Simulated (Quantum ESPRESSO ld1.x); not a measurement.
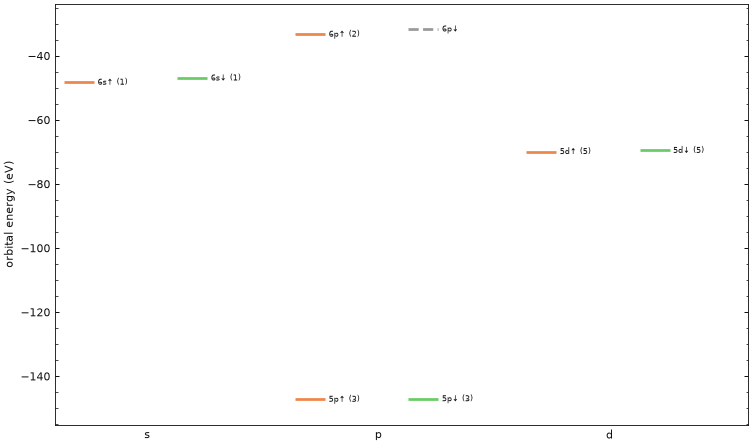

Fig. 1: The outer levels are drawn by angular momentum (occupations in brackets, up spins at the left of each column and down spins at the right, empty levels dashed). The highest occupied level is 6p up at −33.3 eV. The highest 5 occupied levels, from the top down, are 6p up (−33.3 eV), 6s down (−46.9 eV), 6s up (−48.3 eV), 5d down (−69.5 eV), 5d up (−69.9 eV). The lowest empty level drawn is 6p down at −31.8 eV. The largest exchange splitting (down less up) among the shells drawn in both spins is that of 6p, 1.50 eV. The semi-empirical ionisation energy (NIST) is 39.6 eV; minus the highest level, 33.3 eV, lies 16 % below it, as is usual for a semilocal functional, whose potential decays too fast.

## Atomic calculation for At³⁺

System: the At³⁺ ion in the configuration [Xe] 4f14 5d10 6s2 6p2 (high spin).
Method: scalar-relativistic Kohn-Sham, LDA (Slater exchange, Perdew-Wang correlation), spin-polarised, spherical densities, point nucleus (Quantum ESPRESSO ld1.x 7.5).

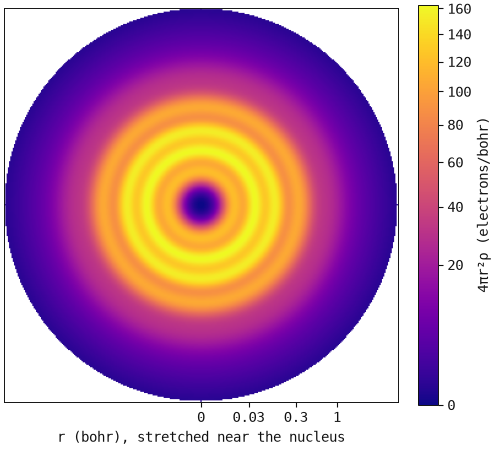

Fig. 2: The radial density 4πr²ρ as a disc about the nucleus, with the radius drawn as r to the power 0.3. There are 4 maxima, at r = 0.00995, 0.0473, 0.132 and 0.333 bohr, parted by minima at 0.0195, 0.0842 and 0.236 bohr, inside which lie 1.9, 11.0 and 30.0 electrons. The configuration has 6 principal shells, so not every shell has a maximum of its own.

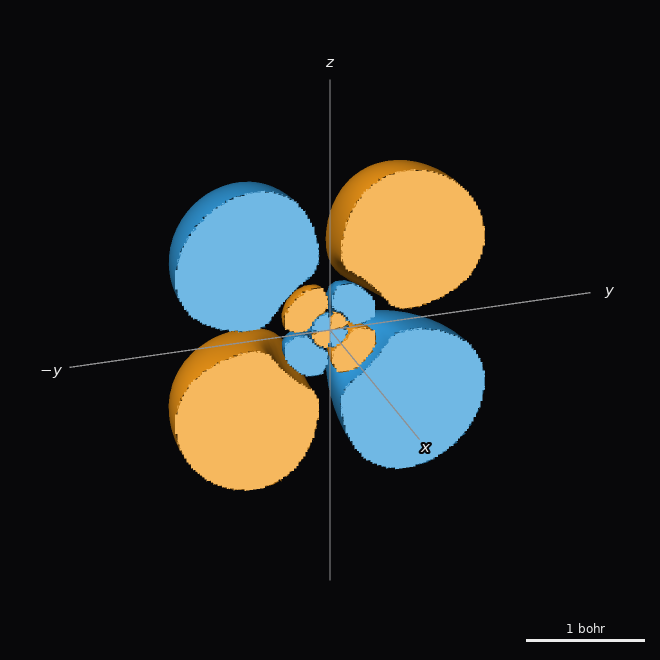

Fig. 3: The 5d(yz) orbital of down spin. The surface of constant |ψ| that holds about 80 % of the electron is drawn, orange where ψ is positive and blue where it is negative, with the half in front of the yz plane cut away and the cut face painted. The radial function comes from the spherical calculation and is multiplied by a real spherical harmonic; the overall sign is chosen so that the largest lobe of P(r) is positive; at the scalar-relativistic level it is the large component. It has the nodal planes xy and xz and 2 radial nodes, at r = 0.174 and 0.490 bohr. The outermost maximum of P² lies at 0.966 bohr, ⟨r⟩ = 1.11 bohr, 90 % of the charge lies within 1.64 bohr, and the eigenvalue is −69.5 eV, with 5 electrons in the shell for this spin.

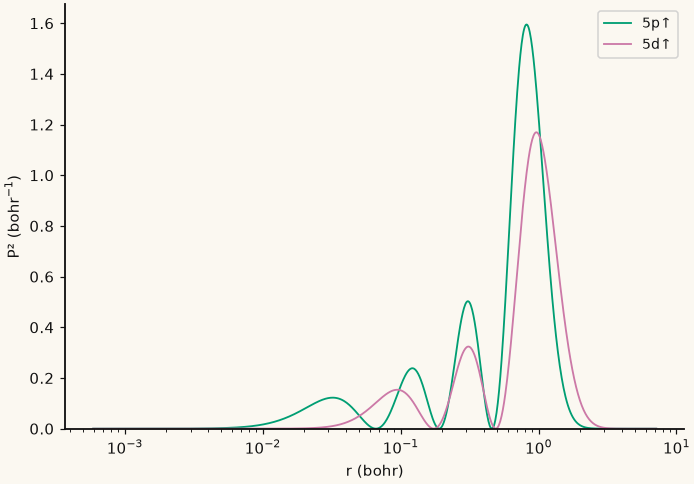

Fig. 4: The radial probability densities P² of 5p up and 5d up. 5p up: outer maximum at 0.817 bohr, ⟨r⟩ = 0.894 bohr, 3 nodes, eigenvalue −147.2 eV; 5d up: outer maximum at 0.966 bohr, ⟨r⟩ = 1.12 bohr, 2 nodes, eigenvalue −69.9 eV.

These pictures come from the run below.

Input file:
```
 &input
    zed=85.0,
    iswitch=1,
    rel=1,
    lsd=1,
    dft='PW',
    config='[Hg] 6p2',
    verbosity='high',
    prefix='ld1',
    max_out_wfc=37,
    file_charge='ld1.rho',
 /
```

Log:
```
     Program LD1 v.7.5 starts

     --------------------------- All-electron run ----------------------------

     scalar relativistic calculation

     atomic number is 85.00
     dft =PW   lsd =1 sic =0 latt =0  beta=0.20 tr2=1.0E-14
     Exchange-correlation= PW
                           (   1   4   0   0   0   0   0)
     mesh =2131 r(mesh) =  99.22091 a.u. xmin = -8.00 dx = 0.00800
     1 Ry =  13.60569312 eV, c = 137.03599908

     n l     nl                  e(Ry)          e(Ha)          e(eV)
     1 0     1S 1( 1.00)   -7048.647731536   -3524.323865768 -95901.7379674
     2 0     2S 1( 1.00)   -1279.775208010    -639.887604005 -17412.2287466
     2 1     2P 1( 3.00)   -1088.849279263    -544.424639631 -14814.5491508
     3 0     3S 1( 1.00)    -313.920047480    -156.960023740  -4271.0998312
     3 1     3P 1( 3.00)    -259.779911999    -129.889956000  -3534.4857622
     4 0     4S 1( 1.00)     -75.590248331     -37.795124166  -1028.4577219
     4 1     4P 1( 3.00)     -57.861617550     -28.930808775   -787.2474120
     3 2     3D 1( 5.00)    -207.097000890    -103.548500445  -2817.6982408
     5 0     5S 1( 1.00)     -15.956646326      -7.978323163   -217.1012332
     5 1     5P 1( 3.00)     -10.820957367      -5.410478683   -147.2266252
     4 2     4D 1( 5.00)     -38.146601951     -19.073300975   -519.0109598
     6 0     6S 1( 1.00)      -3.547323168      -1.773661584    -48.2637904
     5 2     5D 1( 5.00)      -5.137657674      -2.568828837    -69.9013937
     4 3     4F 1( 7.00)     -16.562018200      -8.281009100   -225.3377371
     6 1     6P 1( 2.00)      -2.447007663      -1.223503831    -33.2932353
     1 0     1S 2( 1.00)   -7048.643761777   -3524.321880889 -95901.6839560
     2 0     2S 2( 1.00)   -1279.773273110    -639.886636555 -17412.2024209
     2 1     2P 2( 3.00)   -1088.846426514    -544.423213257 -14814.5103372
     3 0     3S 2( 1.00)    -313.917598740    -156.958799370  -4271.0665144
     3 1     3P 2( 3.00)    -259.777231078    -129.888615539  -3534.4492864
     4 0     4S 2( 1.00)     -75.586386150     -37.793193075  -1028.4051742
     4 1     4P 2( 3.00)     -57.857435302     -28.928717651   -787.1905096
     3 2     3D 2( 5.00)    -207.094534812    -103.547267406  -2817.6646881
     5 0     5S 2( 1.00)     -15.946142514      -7.973071257   -216.9583215
     5 1     5P 2( 3.00)     -10.808708776      -5.404354388   -147.0599747
     4 2     4D 2( 5.00)     -38.142011008     -19.071005504   -518.9484969
     6 0     6S 2( 1.00)      -3.450661163      -1.725330582    -46.9486369
     5 2     5D 2( 5.00)      -5.111734450      -2.555867225    -69.5486903
     4 3     4F 2( 7.00)     -16.557045931      -8.278522965   -225.2700860
     6 1     6P 2( 0.00)      -2.336450034      -1.168225017    -31.7890222

     final scf error:  9.6E-15 reached in  25 iterations

     Etot =  -45707.734960 Ry,  -22853.867480 Ha, -621885.415217 eV
     Total magnetization:    2.00 Bohr mag.

     Ekin =   52241.783785 Ry,   26120.891893 Ha,  710785.678380 eV
     Encl = -114402.912628 Ry,  -57201.456314 Ha,-1556530.921593 eV
     Eh   =   17249.969466 Ry,    8624.984733 Ha,  234697.790931 eV
     Exc  =    -796.575583 Ry,    -398.287792 Ha,  -10837.962935 eV

     normalization and overlap integrals

     s(1S/1S) =  1.000000  <r> =   0.0153  <r2> =    0.0003  r(max) =   0.0093
     s(1S/2S) = -0.044523
     s(1S/3S) = -0.019521
     s(1S/4S) = -0.009785
     s(1S/5S) = -0.004657
     s(1S/6S) = -0.001903
     s(2S/2S) =  1.000000  <r> =   0.0643  <r2> =    0.0049  r(max) =   0.0542
     s(2S/3S) = -0.012689
     s(2S/4S) = -0.006054
     s(2S/5S) = -0.002850
     s(2S/6S) = -0.001162
     s(2P/2P) =  1.000000  <r> =   0.0588  <r2> =    0.0042  r(max) =   0.0455
     s(2P/3P) = -0.009770
     s(2P/4P) = -0.004428
     s(2P/5P) = -0.001960
     s(2P/6P) = -0.000734
     s(3S/3S) =  1.000000  <r> =   0.1660  <r2> =    0.0315  r(max) =   0.1534
     s(3S/4S) = -0.004455
     s(3S/5S) = -0.002020
     s(3S/6S) = -0.000818
     s(3P/3P) =  1.000000  <r> =   0.1686  <r2> =    0.0330  r(max) =   0.1546
     s(3P/4P) = -0.003705
     s(3P/5P) = -0.001580
     s(3P/6P) = -0.000589
     s(4S/4S) =  1.000000  <r> =   0.3634  <r2> =    0.1490  r(max) =   0.3442
     s(4S/5S) = -0.001448
     s(4S/6S) = -0.000574
     s(4P/4P) =  1.000000  <r> =   0.3887  <r2> =    0.1716  r(max) =   0.3640
     s(4P/5P) = -0.001154
     s(4P/6P) = -0.000422
     s(3D/3D) =  1.000000  <r> =   0.1529  <r2> =    0.0273  r(max) =   0.1256
     s(3D/4D) = -0.002719
     s(3D/5D) = -0.000966
     s(5S/5S) =  1.000000  <r> =   0.7875  <r2> =    0.6942  r(max) =   0.7359
     s(5S/6S) = -0.000357
     s(5P/5P) =  1.000000  <r> =   0.8941  <r2> =    0.8996  r(max) =   0.8166
     s(5P/6P) = -0.000253
     s(4D/4D) =  1.000000  <r> =   0.4066  <r2> =    0.1906  r(max) =   0.3699
     s(4D/5D) = -0.000780
     s(6S/6S) =  1.000000  <r> =   1.8486  <r2> =    3.8105  r(max) =   1.6776
     s(5D/5D) =  1.000000  <r> =   1.1169  <r2> =    1.4289  r(max) =   0.9659
     s(4F/4F) =  1.000000  <r> =   0.4177  <r2> =    0.2071  r(max) =   0.3280
     s(6P/6P) =  1.000000  <r> =   2.2462  <r2> =    5.6324  r(max) =   2.0165
     s(1S/1S) =  1.000000  <r> =   0.0153  <r2> =    0.0003  r(max) =   0.0093
     s(1S/2S) = -0.044523
     s(1S/3S) = -0.019521
     s(1S/4S) = -0.009785
     s(1S/5S) = -0.004657
     s(1S/6S) = -0.001928
     s(2S/2S) =  1.000000  <r> =   0.0643  <r2> =    0.0049  r(max) =   0.0542
     s(2S/3S) = -0.012689
     s(2S/4S) = -0.006054
     s(2S/5S) = -0.002850
     s(2S/6S) = -0.001177
     s(2P/2P) =  1.000000  <r> =   0.0588  <r2> =    0.0042  r(max) =   0.0455
     s(2P/3P) = -0.009770
     s(2P/4P) = -0.004428
     s(2P/5P) = -0.001961
     s(2P/6P) = -0.000737
     s(3S/3S) =  1.000000  <r> =   0.1660  <r2> =    0.0315  r(max) =   0.1534
     s(3S/4S) = -0.004455
     s(3S/5S) = -0.002020
     s(3S/6S) = -0.000828
     s(3P/3P) =  1.000000  <r> =   0.1686  <r2> =    0.0330  r(max) =   0.1546
     s(3P/4P) = -0.003705
     s(3P/5P) = -0.001581
     s(3P/6P) = -0.000591
     s(4S/4S) =  1.000000  <r> =   0.3634  <r2> =    0.1490  r(max) =   0.3442
     s(4S/5S) = -0.001448
     s(4S/6S) = -0.000581
     s(4P/4P) =  1.000000  <r> =   0.3887  <r2> =    0.1716  r(max) =   0.3640
     s(4P/5P) = -0.001154
     s(4P/6P) = -0.000423
     s(3D/3D) =  1.000000  <r> =   0.1529  <r2> =    0.0273  r(max) =   0.1256
     s(3D/4D) = -0.002719
     s(3D/5D) = -0.000970
     s(5S/5S) =  1.000000  <r> =   0.7874  <r2> =    0.6939  r(max) =   0.7359
     s(5S/6S) = -0.000361
     s(5P/5P) =  1.000000  <r> =   0.8934  <r2> =    0.8979  r(max) =   0.8166
     s(5P/6P) = -0.000254
     s(4D/4D) =  1.000000  <r> =   0.4066  <r2> =    0.1906  r(max) =   0.3699
     s(4D/5D) = -0.000783
     s(6S/6S) =  1.000000  <r> =   1.8382  <r2> =    3.7724  r(max) =   1.6642
     s(5D/5D) =  1.000000  <r> =   1.1113  <r2> =    1.4129  r(max) =   0.9659
     s(4F/4F) =  1.000000  <r> =   0.4177  <r2> =    0.2071  r(max) =   0.3280
     s(6P/6P) =  1.000000  <r> =   2.2518  <r2> =    5.6767  r(max) =   2.0165

     ------------------------ End of All-electron run ------------------------
```

Orbitals:

| orbital | occupation | energy (eV) | ⟨r⟩ (bohr) | outer maximum (bohr) |
| --- | --- | --- | --- | --- |
| 1s up | 1 | −95901.7 | 0.01529 | 0.00930 |
| 1s down | 1 | −95901.7 | 0.01529 | 0.00930 |
| 2s up | 1 | −17412.2 | 0.06431 | 0.0542 |
| 2s down | 1 | −17412.2 | 0.06431 | 0.0542 |
| 2p up | 3 | −14814.5 | 0.05884 | 0.0455 |
| 2p down | 3 | −14814.5 | 0.05884 | 0.0455 |
| 3s up | 1 | −4271.1 | 0.1660 | 0.153 |
| 3s down | 1 | −4271.1 | 0.1660 | 0.153 |
| 3p up | 3 | −3534.5 | 0.1686 | 0.155 |
| 3p down | 3 | −3534.4 | 0.1686 | 0.155 |
| 3d up | 5 | −2817.7 | 0.1529 | 0.126 |
| 3d down | 5 | −2817.7 | 0.1529 | 0.126 |
| 4s up | 1 | −1028.5 | 0.3634 | 0.344 |
| 4s down | 1 | −1028.4 | 0.3634 | 0.344 |
| 4p up | 3 | −787.247 | 0.3887 | 0.364 |
| 4p down | 3 | −787.191 | 0.3887 | 0.364 |
| 4d up | 5 | −519.011 | 0.4066 | 0.370 |
| 4d down | 5 | −518.948 | 0.4066 | 0.370 |
| 4f up | 7 | −225.338 | 0.4177 | 0.328 |
| 4f down | 7 | −225.270 | 0.4177 | 0.328 |
| 5s up | 1 | −217.101 | 0.7875 | 0.736 |
| 5s down | 1 | −216.958 | 0.7874 | 0.736 |
| 5p up | 3 | −147.227 | 0.8941 | 0.817 |
| 5p down | 3 | −147.060 | 0.8934 | 0.817 |
| 5d up | 5 | −69.901 | 1.117 | 0.966 |
| 5d down | 5 | −69.549 | 1.111 | 0.966 |
| 6s up | 1 | −48.264 | 1.849 | 1.68 |
| 6s down | 1 | −46.949 | 1.838 | 1.66 |
| 6p up | 2 | −33.293 | 2.246 | 2.02 |
| 6p down | 0 | −31.789 | 2.252 | 2.02 |

Key numbers:

| quantity | value |
| --- | --- |
| outcome | converged |
| total energy | −22853.8675 hartree |
| kinetic energy | 26120.8919 hartree |
| electron–nucleus energy | −57201.4563 hartree |
| Hartree energy | 8624.9847 hartree |
| exchange–correlation energy | −398.287792 hartree |
| radius at density 0.001 e/bohr³ | 3.75 bohr |
| SCF iterations | 25 |
| hardware | 1 CPU thread, shared host |
| wall time | 0.92 s |
